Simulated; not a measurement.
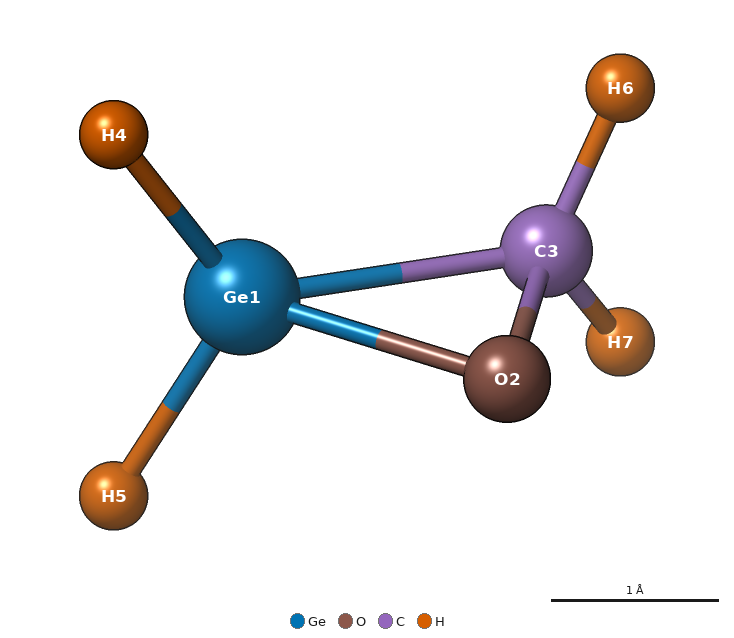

Atoms carry their numbers in the input. Computed geometry: PBE0-D4/def2-TZVP optimisation.

Which atoms are bonded, and how long are the bonds?

```
  bond  length (Å)
Ge1–O2       1.831
Ge1–C3       1.899
Ge1–H4       1.526
Ge1–H5       1.526
 O2–C3       1.424
 C3–H6       1.090
 C3–H7       1.090
```

A run of the PBE0-D4/def2-TZVP relaxation behind this (7 atoms in its input) needed 10 s of wall time on 4 threads of Arm Neoverse V1. The host was shared with other jobs. The program was a development build.
